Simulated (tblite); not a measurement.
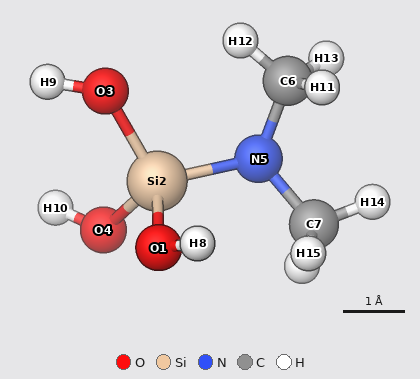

Figure 1. The structure as given in the input (ball-and-stick view, seen on its broad side; atoms are numbered from 1 in the order of the input).

**Geometry relaxation, with input and output: C2H9NO3Si (part 1 of 2)**

System: C2H9NO3Si, SMILES CN(C)[Si](O)(O)O.
Method: GFN2-xTB geometry optimisation, gas phase (tblite 0.8.0).

Input
```
{"job": {"kind": "relax", "xc": "GFN2-xTB", "basis": "xTB"}, "charge": 0, "multiplicity": 1}
O      2.003684    -0.208152    -0.667028
Si     0.365541    -0.951361    -0.769988
O      0.145922    -2.021106     0.638370
O      0.282609    -1.920227    -2.266054
N     -0.885542     0.336990    -0.784672
C     -1.596538     0.522539     0.436038
C     -0.571205     1.497814    -1.549720
H      2.177454     0.553804    -0.157090
H      0.378744    -2.968059     0.676069
H      0.069643    -2.880934    -2.300653
H     -1.127573     1.336530     0.960864
H     -1.560926    -0.333661     1.032097
H     -2.576432     0.796668     0.258515
H     -1.251810     2.253896    -1.310860
H      0.394156     1.812090    -1.311826
H     -0.621608     1.286717    -2.581186
```

The first line tells a small driver script what to run in tblite; the rest is the geometry in Å.

Run on 1 CPU thread, shared host.

Launch command:
```bash
OMP_NUM_THREADS=1 python <driver script> task.json out
```

Output
```
step      E/eV     max force
  0    -702.45918    3.888
  1    -703.13238    1.945
  2    -703.57273    1.580
  3    -703.67055    1.053
  4    -703.75424    0.904
  5    -703.82251    0.854
  6    -703.86907    0.570
  7    -703.89824    0.474
  8    -703.91985    0.549
  9    -703.93113    0.271
 10    -703.93568    0.192
 11    -703.94004    0.199
 12    -703.94701    0.374
 13    -703.95595    0.438
 14    -703.96505    0.301
 15    -703.97220    0.214
 16    -703.97784    0.172
 17    -703.98277    0.253
 18    -703.98701    0.217
 19    -703.99081    0.149
 20    -703.99545    0.196
 21    -704.00120    0.227
 22    -704.00742    0.291
 23    -704.01235    0.252
 24    -704.01780    0.176
 25    -704.02385    0.246
 26    -704.03351    0.341
 27    -704.04088    0.267
 28    -704.04699    0.182
 29    -704.05106    0.376
 30    -704.05842    0.379
 31    -704.06607    0.286
 32    -704.07275    0.166
 33    -704.07429    0.151
 34    -704.07717    0.140
 35    -704.08206    0.160
 36    -704.08423    0.107
 37    -704.08625    0.119
 38    -704.08861    0.152
 39    -704.09199    0.188
 40    -704.09752    0.186
 41    -704.10200    0.144
 42    -704.10478    0.123
 43    -704.10811    0.195
 44    -704.11078    0.196
 45    -704.11398    0.121
 46    -704.11551    0.089
 47    -704.11669    0.081
 48    -704.11780    0.092
 49    -704.11944    0.121
 50    -704.12121    0.134
 51    -704.12322    0.118
 52    -704.12503    0.110
 53    -704.12651    0.089
 54    -704.12788    0.086
 55    -704.12936    0.072
 56    -704.13068    0.103
 57    -704.13159    0.083
 58    -704.13230    0.069
 59    -704.13300    0.059
 60    -704.13393    0.077
 61    -704.13551    0.100
 62    -704.13738    0.099
 63    -704.13930    0.124
 64    -704.14153    0.158
 65    -704.14459    0.178
 66    -704.14905    0.206
 67    -704.14712    0.521
 68    -704.15537    0.166
 69    -704.15724    0.177
 70    -704.15969    0.162
 71    -704.16061    0.253
 72    -704.16247    0.154
 73    -704.16630    0.106
 74    -704.17053    0.178
 75    -704.17522    0.388
 76    -704.18158    0.235
 77    -704.18936    0.418
 78    -704.19716    0.281
 79    -704.20260    0.347
 80    -704.20793    0.154
 81    -704.21049    0.216
 82    -704.21235    0.133
 83    -704.21533    0.102
 84    -704.21819    0.116
 85    -704.22276    0.146
 86    -704.22770    0.353
 87    -704.22831    0.551
 88    -704.23574    0.153
 89    -704.23908    0.125
 90    -704.24487    0.114
 91    -704.24732    0.136
 92    -704.24958    0.092
 93    -704.25065    0.082
 94    -704.25131    0.061
 95    -704.25193    0.060
 96    -704.25250    0.054
 97    -704.25283    0.052
 98    -704.25311    0.055
 99    -704.25348    0.046
100    -704.25396    0.055
101    -704.25442    0.058
102    -704.25485    0.057
103    -704.25530    0.053
104    -704.25569    0.036
105    -704.25593    0.029
106    -704.25604    0.017
107    -704.25609    0.024
108    -704.25615    0.016
109    -704.25621    0.023
110    -704.25627    0.022
111    -704.25634    0.020
112    -704.25641    0.016
113    -704.25648    0.020
114    -704.25654    0.020
115    -704.25660    0.016
116    -704.25664    0.016
117    -704.25669    0.017
118    -704.25673    0.012
119    -704.25676    0.014
120    -704.25679    0.017
121    -704.25683    0.022
122    -704.25687    0.033
123    -704.25694    0.030
124    -704.25703    0.047
125    -704.25710    0.028
126    -704.25716    0.025
127    -704.25719    0.016
128    -704.25722    0.016
129    -704.25726    0.019
130    -704.25729    0.021
131    -704.25733    0.025
132    -704.25736    0.023
133    -704.25739    0.022
134    -704.25742    0.020
135    -704.25747    0.024
136    -704.25751    0.020
137    -704.25754    0.015
138    -704.25757    0.018
139    -704.25760    0.019
140    -704.25763    0.014
141    -704.25765    0.010
142    -704.25767    0.009
143    -704.25768    0.009
144    -704.25769    0.008
145    -704.25770    0.009
146    -704.25771    0.008
```

Trajectory as extended XYZ (Å, eV, eV/Å), 26 frames, from step=0 to step=146
```
16
Properties=species:S:1:pos:R:3:forces:R:3 step=0 energy=-702.45918
O     2.0037   -0.2082   -0.6670   -2.6150  -2.4320  -1.0830
Si    0.3655   -0.9514   -0.7700    0.9830  -1.2230  -0.1340
O     0.1459   -2.0211    0.6384    0.2780   1.0440  -1.8720
O     0.2826   -1.9202   -2.2661    0.0460   0.7290   2.1920
N    -0.8855    0.3370   -0.7847    1.6700  -3.4970  -0.3090
C    -1.5965    0.5225    0.4360    1.3460   1.0330  -0.0440
C    -0.5712    1.4978   -1.5497   -0.3560  -0.5950   0.3220
H     2.1775    0.5538   -0.1571   -0.1750   0.7330   0.6430
H     0.3787   -2.9681    0.6761   -0.0810   1.1390  -0.4830
H     0.0696   -2.8809   -2.3007    0.2950   1.4130   0.4870
H    -1.1276    1.3365    0.9609    0.2350   0.5750   0.8090
H    -1.5609   -0.3337    1.0321    0.0720  -1.2810   0.7680
H    -2.5764    0.7967    0.2585   -2.2520   0.5030  -0.5140
H    -1.2518    2.2539   -1.3109   -1.1570   1.2570   0.2740
H     0.3942    1.8121   -1.3118    1.7880   0.9420   0.2000
H    -0.6216    1.2867   -2.5812   -0.0770  -0.3390  -1.2540
16
Properties=species:S:1:pos:R:3:forces:R:3 step=6 energy=-703.86907
O     1.8787   -0.3273   -0.7114    0.3260  -0.3140  -0.3460
Si    0.3905   -0.9803   -0.7577   -0.0940  -0.0980  -0.1170
O     0.1482   -1.9322    0.5362   -0.3160   0.0850   0.4540
O     0.3316   -1.8302   -2.1355    0.1830   0.1320  -0.3560
N    -0.8184    0.2549   -0.7614    0.1160  -0.2340   0.0000
C    -1.5690    0.5197    0.4410    0.1890   0.1850   0.0780
C    -0.5516    1.4497   -1.5359   -0.0660  -0.0020   0.0160
H     2.0753    0.4449   -0.1999   -0.0430   0.1630   0.1610
H     0.3814   -2.8511    0.5999    0.0980   0.0160  -0.1980
H     0.0974   -2.7483   -2.2195   -0.0380   0.0750   0.1910
H    -1.1175    1.3446    0.9981    0.0180   0.0860   0.2080
H    -1.5683   -0.3594    1.0653   -0.0290  -0.1840   0.1100
H    -2.5904    0.7940    0.2091   -0.3380   0.0570  -0.1550
H    -1.2771    2.2123   -1.2968   -0.3340   0.1800   0.0910
H     0.4328    1.8634   -1.3280    0.2750   0.1110   0.0110
H    -0.6176    1.2589   -2.6008    0.0520  -0.2600  -0.1480
16
Properties=species:S:1:pos:R:3:forces:R:3 step=12 energy=-703.94701
O     1.9140   -0.3696   -0.7466    0.0710  -0.1460  -0.0620
Si    0.4060   -0.9899   -0.7616   -0.2330   0.2700  -0.1150
O     0.0907   -1.9086    0.5538   -0.0420  -0.0130  -0.1210
O     0.3787   -1.8063   -2.1685    0.0670  -0.0120   0.1130
N    -0.7908    0.2585   -0.7343    0.0700   0.0410   0.0910
C    -1.5697    0.5278    0.4564    0.1320   0.0640   0.0060
C    -0.5547    1.4510   -1.5332   -0.0220  -0.1220   0.0490
H     2.0530    0.4013   -0.2097    0.1430   0.1180   0.0990
H     0.4010   -2.8078    0.5550    0.0570  -0.0630   0.0580
H     0.0857   -2.7108   -2.1780   -0.0880  -0.0230  -0.0580
H    -1.1286    1.3492    1.0397   -0.0990  -0.0560  -0.0040
H    -1.5828   -0.3612    1.0733   -0.0510  -0.0600   0.0510
H    -2.5949    0.7954    0.1879    0.0120   0.0250  -0.0200
H    -1.3125    2.1999   -1.3006    0.0240  -0.0760  -0.0950
H     0.4342    1.8809   -1.3382   -0.0270   0.0950   0.0040
H    -0.6034    1.2036   -2.5925   -0.0150  -0.0420   0.0060
16
Properties=species:S:1:pos:R:3:forces:R:3 step=18 energy=-703.98701
O     1.9526   -0.4037   -0.7466   -0.0660   0.0360   0.0730
Si    0.4157   -0.9626   -0.7813    0.0930  -0.1560   0.1200
O     0.0202   -1.9227    0.4808    0.0040  -0.0490   0.1030
O     0.4379   -1.8225   -2.1646   -0.0120   0.0810  -0.0340
N    -0.7465    0.2959   -0.6731    0.0290  -0.0120  -0.0430
C    -1.5721    0.5374    0.4881   -0.0430  -0.0170  -0.0690
C    -0.5594    1.4448   -1.5327   -0.0190   0.0500  -0.0180
H     2.1336    0.3652   -0.2097    0.0390  -0.0960  -0.0530
H     0.4459   -2.7709    0.5544    0.0610  -0.0150   0.0290
H     0.0180   -2.6778   -2.1862   -0.0760   0.0920  -0.0340
H    -1.1755    1.3544    1.1038    0.0140  -0.0400   0.0180
H    -1.6184   -0.3696    1.0864    0.0190   0.1040  -0.0640
H    -2.5847    0.8108    0.1707    0.0300  -0.0300   0.0290
H    -1.3529    2.1698   -1.3626   -0.0560  -0.0110  -0.0300
H     0.4040    1.9413   -1.3497   -0.0890   0.0110  -0.0640
H    -0.5923    1.1236   -2.5748    0.0750   0.0530   0.0360
16
Properties=species:S:1:pos:R:3:forces:R:3 step=24 energy=-704.01780
O     1.9599   -0.4517   -0.7165    0.1330  -0.1080   0.0420
Si    0.4160   -0.9760   -0.7411    0.1480   0.0320   0.0060
O    -0.0062   -1.9755    0.4877    0.1100   0.0560  -0.0310
O     0.4596   -1.7932   -2.1498   -0.0740   0.0270   0.0040
N    -0.7085    0.3156   -0.6499   -0.0560   0.0360  -0.0030
C    -1.5675    0.5450    0.4836   -0.1080  -0.0310   0.1040
C    -0.5716    1.4451   -1.5439    0.0180   0.0320  -0.0890
H     2.2258    0.3131   -0.2159   -0.0860  -0.0100   0.0380
H     0.5189   -2.7654    0.5909   -0.0190   0.0400   0.0440
H    -0.0813   -2.5728   -2.2298   -0.0870   0.0180  -0.0860
H    -1.1967    1.3379    1.1411    0.0680   0.1370  -0.0530
H    -1.6328   -0.3592    1.0755    0.0270  -0.1400  -0.0210
H    -2.5748    0.8122    0.1527   -0.0150   0.0460  -0.0400
H    -1.4169    2.1212   -1.4267   -0.0460  -0.0420   0.0160
H     0.3488    2.0187   -1.3805   -0.0060  -0.0120   0.1450
H    -0.5465    1.0986   -2.5745   -0.0060  -0.0800  -0.0760
16
Properties=species:S:1:pos:R:3:forces:R:3 step=30 energy=-704.05842
O     2.0261   -0.5629   -0.6442    0.0170  -0.1280  -0.0370
Si    0.4541   -0.9790   -0.6992   -0.2930   0.1240  -0.2070
O     0.0270   -1.9960    0.5099    0.0060   0.0720   0.0230
O     0.4317   -1.7419   -2.1394    0.0350  -0.0080  -0.0580
N    -0.6737    0.3286   -0.6324    0.0540  -0.1030   0.0070
C    -1.5672    0.5481    0.4858    0.2260   0.0670  -0.0970
C    -0.5897    1.4365   -1.5695   -0.0500  -0.1860   0.1520
H     2.2886    0.2348   -0.2064    0.0730   0.2030   0.1160
H     0.6042   -2.7408    0.6603   -0.0250   0.0490   0.0190
H    -0.2424   -2.3896   -2.3223   -0.0540   0.0550   0.0120
H    -1.2035    1.3514    1.1463   -0.0560  -0.1250  -0.0550
H    -1.6356   -0.3792    1.0435   -0.0180   0.0600   0.0880
H    -2.5612    0.8259    0.1237    0.0060  -0.0220   0.0060
H    -1.5080    2.0242   -1.5099    0.0490  -0.0530  -0.0580
H     0.2570    2.1014   -1.3589   -0.0240  -0.0160   0.0220
H    -0.4814    1.0520   -2.5843    0.0530   0.0110   0.0670
16
Properties=species:S:1:pos:R:3:forces:R:3 step=36 energy=-704.08423
O     2.0520   -0.6317   -0.5871    0.0340   0.0780  -0.0640
Si    0.4638   -0.9808   -0.7082    0.0270  -0.0820   0.0490
O     0.0375   -1.9784    0.5158   -0.0520  -0.0570  -0.0270
O     0.4107   -1.7136   -2.1639    0.0320   0.0030   0.0160
N    -0.6460    0.3233   -0.6167   -0.0730  -0.0560  -0.0460
C    -1.5495    0.5428    0.4841   -0.0120   0.0010   0.0250
C    -0.6030    1.4035   -1.5745    0.0400   0.0220   0.0130
H     2.3388    0.1867   -0.1944   -0.0310  -0.0040  -0.0280
H     0.6504   -2.6834    0.7110   -0.0460   0.0370   0.0230
H    -0.3671   -2.2192   -2.3830    0.0000   0.0200  -0.0230
H    -1.2001    1.3411    1.1478    0.0050   0.0760   0.0110
H    -1.6377   -0.3714    1.0628    0.0180   0.0110  -0.0320
H    -2.5360    0.8211    0.0959    0.0240  -0.0350   0.0830
H    -1.5652    1.9192   -1.5858    0.0080  -0.0580  -0.0890
H     0.1692    2.1427   -1.3315    0.0220   0.0420   0.0380
H    -0.3916    1.0115   -2.5694    0.0020   0.0030   0.0520
16
Properties=species:S:1:pos:R:3:forces:R:3 step=42 energy=-704.10478
O     2.0617   -0.6280   -0.6051   -0.0960   0.0050   0.0380
Si    0.4722   -0.9932   -0.7052   -0.0360  -0.0640  -0.0550
O     0.0008   -1.9953    0.4949    0.0770   0.0110   0.0250
O     0.3973   -1.7018   -2.1688    0.0620  -0.0480  -0.0950
N    -0.6680    0.2844   -0.6300    0.0440   0.0730   0.0350
C    -1.5286    0.5398    0.4956   -0.0780  -0.0110   0.0030
C    -0.5991    1.3709   -1.5743   -0.0050   0.0530  -0.0680
H     2.3462    0.1842   -0.1951   -0.0600  -0.0520  -0.0470
H     0.6444   -2.6335    0.7857    0.0030  -0.0760   0.0430
H    -0.4341   -2.0784   -2.4483    0.0700   0.0200   0.0370
H    -1.1670    1.3623    1.1249    0.0190  -0.0010  -0.0160
H    -1.6088   -0.3615    1.0935    0.0860   0.0080   0.0330
H    -2.5271    0.7959    0.1306   -0.0480   0.0690   0.0300
H    -1.5910    1.8123   -1.6874   -0.0040   0.0390  -0.0430
H     0.0999    2.1612   -1.2662   -0.0680  -0.0080   0.0560
H    -0.2728    0.9942   -2.5419    0.0350  -0.0180   0.0250
16
Properties=species:S:1:pos:R:3:forces:R:3 step=48 energy=-704.11780
O     2.0371   -0.6175   -0.6177    0.0100  -0.0840   0.0110
Si    0.4579   -1.0133   -0.7160   -0.0200   0.0890  -0.0050
O     0.0029   -2.0058    0.4963   -0.0480   0.0190   0.0010
O     0.4133   -1.7112   -2.1868   -0.0800  -0.0310   0.0310
N    -0.6870    0.2679   -0.6412   -0.0030  -0.0130  -0.0180
C    -1.5247    0.5410    0.5000    0.0700   0.0300  -0.0070
C    -0.5992    1.3627   -1.5773   -0.0020  -0.0090   0.0090
H     2.3147    0.1938   -0.2066   -0.0390   0.0350   0.0090
H     0.6296   -2.6390    0.8304    0.0600  -0.0350  -0.0340
H    -0.4360   -2.0341   -2.4789    0.0740  -0.0370  -0.0410
H    -1.1406    1.3771    1.0981    0.0010   0.0050   0.0050
H    -1.5650   -0.3489    1.1174   -0.0170   0.0080   0.0390
H    -2.5367    0.7954    0.1699    0.0110  -0.0080  -0.0100
H    -1.5927    1.7837   -1.7500   -0.0010  -0.0080  -0.0090
H     0.0566    2.1653   -1.2123   -0.0480   0.0150  -0.0070
H    -0.2042    0.9966   -2.5225    0.0320   0.0270   0.0260
16
Properties=species:S:1:pos:R:3:forces:R:3 step=54 energy=-704.12788
O     2.0214   -0.6432   -0.5953   -0.0200   0.0230   0.0270
Si    0.4385   -1.0256   -0.7191    0.0000  -0.0310   0.0280
O    -0.0017   -2.0132    0.5044    0.0020  -0.0440  -0.0140
O     0.4100   -1.7312   -2.1848    0.0630   0.0170   0.0020
N    -0.7026    0.2588   -0.6520    0.0480   0.0230   0.0680
C    -1.5058    0.5512    0.5093   -0.0320   0.0130   0.0120
C    -0.6055    1.3616   -1.5786    0.0040  -0.0320   0.0450
H     2.2655    0.1984   -0.2238    0.0280   0.0080  -0.0200
H     0.6427   -2.6406    0.8228   -0.0370   0.0350  -0.0590
H    -0.4218   -2.0291   -2.5382   -0.0500  -0.0450   0.0070
H    -1.1127    1.3989    1.0848    0.0230   0.0290  -0.0480
H    -1.5354   -0.3192    1.1563    0.0190  -0.0190  -0.0490
H    -2.5250    0.7923    0.1945   -0.0300   0.0370   0.0200
H    -1.6007    1.7455   -1.8188   -0.0170  -0.0590  -0.0110
H    -0.0163    2.1927   -1.1697    0.0010   0.0230   0.0340
H    -0.1245    1.0161   -2.4890   -0.0020   0.0230  -0.0430
16
Properties=species:S:1:pos:R:3:forces:R:3 step=60 energy=-704.13393
O     2.0100   -0.6530   -0.5728    0.0160   0.0230   0.0380
Si    0.4276   -1.0292   -0.7161    0.0350  -0.0690  -0.0020
O    -0.0182   -2.0345    0.4909    0.0040   0.0010  -0.0240
O     0.4171   -1.7419   -2.1797    0.0110   0.0560  -0.0290
N    -0.6908    0.2707   -0.6370   -0.0060   0.0020  -0.0440
C    -1.5025    0.5649    0.5166   -0.0180  -0.0190  -0.0050
C    -0.6050    1.3639   -1.5724   -0.0120   0.0360  -0.0590
H     2.2594    0.2045   -0.2433    0.0090  -0.0010  -0.0340
H     0.6469   -2.6481    0.7907   -0.0350  -0.0270   0.0100
H    -0.4026   -2.0621   -2.5440   -0.0160  -0.0180   0.0450
H    -1.1062    1.4185    1.0793    0.0050   0.0090   0.0330
H    -1.5258   -0.3101    1.1577   -0.0030   0.0400   0.0160
H    -2.5250    0.8071    0.2070    0.0300  -0.0040  -0.0140
H    -1.6066    1.7143   -1.8393   -0.0180  -0.0240   0.0190
H    -0.0498    2.2164   -1.1564   -0.0160  -0.0090   0.0030
H    -0.1024    1.0321   -2.4785    0.0160   0.0040   0.0460
```
